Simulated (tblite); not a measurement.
Geometry relaxation, with input and output: C5H16Si2 (part 1 of 2)

System: C5H16Si2.
Method: GFN2-xTB geometry optimisation, gas phase (tblite 0.8.0).

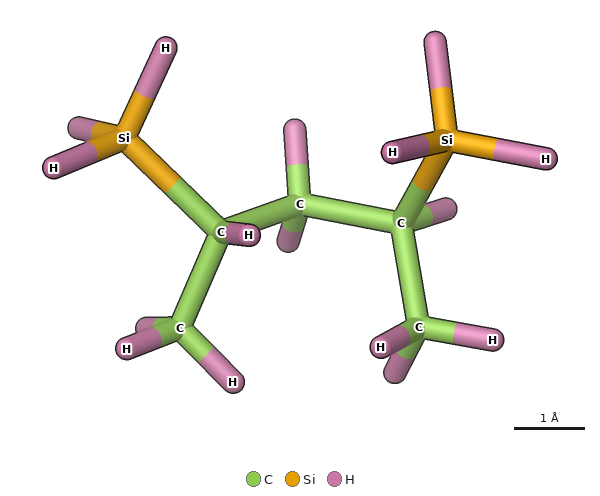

**Figure 1.** The starting structure (stick view, seen at a tilt). Bond lengths as drawn: C–C 1.54 to 1.57 Å, C–H 1.08 to 1.10 Å, C–Si 1.92 to 1.93 Å and H–Si 1.47 to 1.50 Å.

### Input file
```
{"job": {"xc": "GFN2-xTB", "basis": "xTB", "kind": "relax"}, "charge": 0, "multiplicity": 1}
C      1.543700    -1.648100    -0.034300
C      1.389900    -0.249800    -0.671700
Si     2.410400     1.081400     0.264400
C     -0.084300     0.141700    -0.949800
C     -1.044900     0.110700     0.290100
C     -1.837200    -1.208200     0.344900
Si    -2.235700     1.630700     0.313700
H      2.592200    -1.951000     0.007600
H      1.158000    -1.676900     0.993800
H      0.992500    -2.394600    -0.620400
H      1.877700    -0.310900    -1.647700
H      2.304600     2.365300    -0.477700
H      3.818100     0.667900     0.358500
H      1.857800     1.264900     1.627000
H     -0.476200    -0.537600    -1.709800
H     -0.084300     1.127200    -1.401700
H     -0.465900     0.205800     1.213100
H     -2.476800    -1.340100    -0.531100
H     -1.165500    -2.068800     0.404700
H     -2.469100    -1.240100     1.241600
H     -1.436500     2.882600     0.339600
H     -3.095800     1.606400    -0.892600
H     -3.077400     1.568300     1.547700
```

The first line tells a small driver script what to run in tblite; the rest is the geometry in Å.

Launch command:
```bash
OMP_NUM_THREADS=1 python <driver script> task.json out
```

### Output
```
step      E/eV     max force
  0    -607.12014    0.883
  1    -607.15213    0.380
  2    -607.17212    0.264
  3    -607.18237    0.214
  4    -607.18968    0.164
  5    -607.19433    0.186
  6    -607.19822    0.181
  7    -607.20130    0.145
  8    -607.20335    0.090
  9    -607.20477    0.078
 10    -607.20608    0.087
 11    -607.20746    0.088
 12    -607.20876    0.091
 13    -607.20976    0.086
 14    -607.21057    0.075
 15    -607.21132    0.064
 16    -607.21193    0.052
 17    -607.21232    0.040
 18    -607.21259    0.045
 19    -607.21285    0.052
 20    -607.21319    0.045
 21    -607.21358    0.040
 22    -607.21358    0.040
 23    -607.21378    0.031
 24    -607.21406    0.026
 25    -607.21414    0.029
 26    -607.21446    0.034
 27    -607.21464    0.033
 28    -607.21485    0.030
 29    -607.21507    0.044
 30    -607.21537    0.049
 31    -607.21568    0.040
 32    -607.21598    0.037
 33    -607.21626    0.034
 34    -607.21659    0.052
 35    -607.21698    0.055
 36    -607.21739    0.041
 37    -607.21776    0.043
 38    -607.21812    0.040
 39    -607.21853    0.047
 40    -607.21899    0.050
 41    -607.21947    0.049
 42    -607.21997    0.045
 43    -607.22051    0.053
 44    -607.22107    0.050
 45    -607.22152    0.040
 46    -607.22178    0.031
 47    -607.22192    0.021
 48    -607.22204    0.023
 49    -607.22215    0.024
 50    -607.22226    0.023
 51    -607.22236    0.022
 52    -607.22248    0.022
 53    -607.22261    0.025
 54    -607.22275    0.025
 55    -607.22289    0.028
 56    -607.22304    0.026
 57    -607.22318    0.022
 58    -607.22329    0.021
 59    -607.22338    0.021
 60    -607.22346    0.017
 61    -607.22354    0.022
 62    -607.22364    0.024
 63    -607.22375    0.024
 64    -607.22387    0.024
 65    -607.22400    0.024
 66    -607.22413    0.026
 67    -607.22423    0.023
 68    -607.22433    0.017
 69    -607.22442    0.019
 70    -607.22452    0.025
 71    -607.22461    0.021
 72    -607.22468    0.019
 73    -607.22473    0.016
 74    -607.22478    0.015
 75    -607.22483    0.016
 76    -607.22487    0.019
 77    -607.22493    0.024
 78    -607.22499    0.023
 79    -607.22507    0.018
 80    -607.22514    0.022
 81    -607.22522    0.023
 82    -607.22530    0.022
 83    -607.22540    0.021
 84    -607.22552    0.025
 85    -607.22564    0.021
 86    -607.22572    0.019
 87    -607.22580    0.021
 88    -607.22588    0.021
 89    -607.22597    0.027
 90    -607.22606    0.021
 91    -607.22612    0.015
 92    -607.22617    0.014
 93    -607.22621    0.016
 94    -607.22626    0.027
 95    -607.22631    0.017
 96    -607.22636    0.015
 97    -607.22640    0.014
 98    -607.22645    0.016
 99    -607.22651    0.021
100    -607.22656    0.016
101    -607.22660    0.013
102    -607.22663    0.011
103    -607.22666    0.009
104    -607.22668    0.008
105    -607.22670    0.007
106    -607.22670    0.005
107    -607.22671    0.006
108    -607.22672    0.006
109    -607.22672    0.005
110    -607.22673    0.005
111    -607.22673    0.003
```

### Trajectory as extended XYZ (Å, eV, eV/Å), 12 frames, from step=0 to step=111
```
23
Properties=species:S:1:pos:R:3:forces:R:3 step=0 energy=-607.12014
C     1.5437   -1.6481   -0.0343   -0.3110   0.1480   0.0630
C     1.3899   -0.2498   -0.6717    0.0370  -0.1440   0.3260
Si    2.4104    1.0814    0.2644   -0.4320   0.2100   0.1620
C    -0.0843    0.1417   -0.9498    0.0430  -0.4110   0.7800
C    -1.0449    0.1107    0.2901   -0.1070   0.1960  -0.6040
C    -1.8372   -1.2082    0.3449    0.1470   0.0200   0.2940
Si   -2.2357    1.6307    0.3137   -0.0240  -0.0390   0.0680
H     2.5922   -1.9510    0.0076   -0.1270   0.1190  -0.0860
H     1.1580   -1.6769    0.9938    0.0830   0.1050  -0.3170
H     0.9925   -2.3946   -0.6204    0.1640   0.1510   0.1040
H     1.8777   -0.3109   -1.6477   -0.0550  -0.0660  -0.2440
H     2.3046    2.3653   -0.4777    0.0510  -0.3270   0.1770
H     3.8181    0.6679    0.3585   -0.1260   0.0100  -0.0310
H     1.8578    1.2649    1.6270    0.1630  -0.0150  -0.2380
H    -0.4762   -0.5376   -1.7098   -0.1050  -0.0910   0.0570
H    -0.0843    1.1272   -1.4017    0.0360   0.2830   0.0020
H    -0.4659    0.2058    1.2131    0.2010  -0.2020  -0.1160
H    -2.4768   -1.3401   -0.5311    0.1150   0.1300   0.1220
H    -1.1655   -2.0688    0.4047   -0.0730   0.1280  -0.0740
H    -2.4691   -1.2401    1.2416    0.0930   0.0860  -0.2510
H    -1.4365    2.8826    0.3396   -0.1830  -0.3200  -0.0250
H    -3.0958    1.6064   -0.8926    0.1560   0.0200   0.2600
H    -3.0774    1.5683    1.5477    0.2530   0.0080  -0.4290
23
Properties=species:S:1:pos:R:3:forces:R:3 step=10 energy=-607.20608
C     1.5306   -1.6366   -0.0352    0.0110   0.0280  -0.0250
C     1.3808   -0.2563   -0.6687   -0.0010   0.0510  -0.0390
Si    2.3630    1.0795    0.2830    0.0400  -0.0320  -0.0200
C    -0.0844    0.1297   -0.9300    0.0080   0.0280  -0.0350
C    -1.0257    0.1111    0.2871    0.0030   0.0350   0.0150
C    -1.8219   -1.1950    0.3519    0.0320   0.0440   0.0090
Si   -2.2153    1.6099    0.3025    0.0180   0.0170   0.0050
H     2.5816   -1.9191   -0.0030   -0.0080  -0.0130   0.0200
H     1.1485   -1.6501    0.9826   -0.0060  -0.0120   0.0040
H     0.9970   -2.3855   -0.6199    0.0020  -0.0280   0.0130
H     1.8426   -0.3180   -1.6650    0.0190   0.0110   0.0240
H     2.2956    2.3376   -0.4633   -0.0500   0.0130   0.0150
H     3.7700    0.6622    0.3527   -0.0630  -0.0170   0.0140
H     1.8629    1.2719    1.6445   -0.0220  -0.0040   0.0050
H    -0.4927   -0.5516   -1.6853   -0.0090   0.0660   0.0090
H    -0.0708    1.1316   -1.3752   -0.0390  -0.0760  -0.0160
H    -0.4118    0.1709    1.1944   -0.0240  -0.0090  -0.0430
H    -2.4594   -1.3048   -0.5261    0.0410   0.0250   0.0430
H    -1.1585   -2.0558    0.3987   -0.0370  -0.0270   0.0040
H    -2.4598   -1.2082    1.2337   -0.0020  -0.0200   0.0050
H    -1.4361    2.8501    0.3270    0.0230  -0.0200  -0.0250
H    -3.0859    1.6024   -0.8790    0.0630  -0.0350   0.0200
H    -3.0549    1.5511    1.5025    0.0020  -0.0270  -0.0030
23
Properties=species:S:1:pos:R:3:forces:R:3 step=20 energy=-607.21319
C     1.5270   -1.6314   -0.0402   -0.0010   0.0140  -0.0150
C     1.3764   -0.2532   -0.6800   -0.0190   0.0200  -0.0180
Si    2.3454    1.0788    0.2862    0.0040  -0.0190  -0.0060
C    -0.0883    0.1319   -0.9392    0.0010  -0.0080   0.0100
C    -1.0112    0.1129    0.2925    0.0160  -0.0020  -0.0220
C    -1.8145   -1.1875    0.3611    0.0110   0.0170   0.0100
Si   -2.1960    1.6094    0.3088    0.0220  -0.0140  -0.0160
H     2.5777   -1.9117    0.0028    0.0130  -0.0020   0.0050
H     1.1397   -1.6409    0.9760   -0.0090  -0.0060  -0.0050
H     1.0010   -2.3899   -0.6195   -0.0090  -0.0040  -0.0100
H     1.8488   -0.3102   -1.6707   -0.0050  -0.0100  -0.0040
H     2.2570    2.3431   -0.4455   -0.0040   0.0200   0.0030
H     3.7435    0.6430    0.3630   -0.0050   0.0200   0.0030
H     1.8441    1.2651    1.6476   -0.0270  -0.0100   0.0250
H    -0.5090   -0.5459   -1.6901    0.0200   0.0140   0.0160
H    -0.0852    1.1312   -1.3889    0.0030  -0.0440   0.0070
H    -0.3863    0.1707    1.1907   -0.0110  -0.0170  -0.0230
H    -2.4524   -1.2821   -0.5172    0.0050  -0.0160   0.0280
H    -1.1652   -2.0597    0.4039   -0.0130   0.0080  -0.0060
H    -2.4533   -1.1996    1.2426    0.0060  -0.0010   0.0050
H    -1.4105    2.8434    0.3115    0.0110   0.0200   0.0150
H    -3.0465    1.5754   -0.8825   -0.0060   0.0000  -0.0290
H    -3.0470    1.5346    1.4973   -0.0040   0.0210   0.0270
23
Properties=species:S:1:pos:R:3:forces:R:3 step=30 energy=-607.21537
C     1.5280   -1.6320   -0.0463   -0.0060   0.0020  -0.0030
C     1.3782   -0.2527   -0.6844   -0.0160  -0.0070  -0.0040
Si    2.3372    1.0808    0.2913   -0.0150  -0.0150  -0.0150
C    -0.0876    0.1267   -0.9425    0.0010  -0.0100   0.0000
C    -1.0100    0.1117    0.2897    0.0130  -0.0210  -0.0180
C    -1.8142   -1.1881    0.3671    0.0050   0.0080   0.0040
Si   -2.1903    1.6139    0.3030    0.0360  -0.0320   0.0100
H     2.5789   -1.9123    0.0035   -0.0060   0.0000  -0.0040
H     1.1331   -1.6443    0.9672    0.0040   0.0000  -0.0030
H     1.0029   -2.3888   -0.6295    0.0140   0.0000  -0.0090
H     1.8468   -0.3113   -1.6770    0.0180   0.0150   0.0200
H     2.2496    2.3500   -0.4330   -0.0210   0.0130   0.0080
H     3.7393    0.6618    0.3680    0.0090  -0.0010   0.0130
H     1.8236    1.2503    1.6520   -0.0060  -0.0070  -0.0040
H    -0.5036   -0.5558   -1.6912   -0.0060   0.0030   0.0140
H    -0.0853    1.1226   -1.3978   -0.0140  -0.0160   0.0030
H    -0.3836    0.1623    1.1869   -0.0100   0.0290  -0.0180
H    -2.4597   -1.2890   -0.5046   -0.0050   0.0020   0.0220
H    -1.1657   -2.0614    0.4071   -0.0070   0.0190  -0.0010
H    -2.4435   -1.1960    1.2559    0.0020  -0.0030  -0.0110
H    -1.4045    2.8480    0.3199    0.0210   0.0130  -0.0160
H    -3.0381    1.5778   -0.8916    0.0090   0.0070  -0.0020
H    -3.0363    1.5528    1.4962   -0.0200  -0.0020   0.0130
23
Properties=species:S:1:pos:R:3:forces:R:3 step=40 energy=-607.21899
C     1.5339   -1.6379   -0.0649   -0.0090   0.0080   0.0000
C     1.3793   -0.2534   -0.6934   -0.0030  -0.0200   0.0100
Si    2.3120    1.0848    0.3031   -0.0390  -0.0170   0.0010
C    -0.0917    0.1073   -0.9557    0.0240  -0.0060   0.0020
C    -1.0074    0.1092    0.2832    0.0280  -0.0230  -0.0110
C    -1.8148   -1.1876    0.3870    0.0090   0.0180  -0.0070
Si   -2.1672    1.6273    0.2999    0.0280  -0.0400  -0.0110
H     2.5861   -1.9129   -0.0011   -0.0310   0.0150  -0.0100
H     1.1218   -1.6619    0.9419    0.0230   0.0030  -0.0090
H     1.0208   -2.3931   -0.6621    0.0320   0.0150  -0.0010
H     1.8646   -0.2980   -1.6791   -0.0420   0.0070   0.0090
H     2.1978    2.3690   -0.3916   -0.0170  -0.0080   0.0020
H     3.7248    0.7045    0.3932   -0.0120  -0.0110  -0.0060
H     1.7758    1.2094    1.6593    0.0130   0.0130   0.0240
H    -0.5043   -0.5929   -1.6899    0.0000   0.0010   0.0210
H    -0.1023    1.0943   -1.4288   -0.0020  -0.0040  -0.0050
H    -0.3716    0.1706    1.1723   -0.0070  -0.0090   0.0040
H    -2.4840   -1.2944   -0.4661    0.0030   0.0270   0.0130
H    -1.1668   -2.0623    0.4125   -0.0150   0.0290   0.0140
H    -2.4215   -1.1893    1.2919    0.0190  -0.0020  -0.0210
H    -1.3626    2.8502    0.3113    0.0140  -0.0010   0.0000
H    -3.0046    1.6020   -0.9009   -0.0200   0.0080  -0.0170
H    -3.0228    1.5821    1.4882    0.0040  -0.0040  -0.0030
```

The GFN2-xTB geometry optimisation behind this (23 atoms in its input) needed 0.98 s of wall time on one thread of Arm Neoverse V1. The host was shared with other jobs.
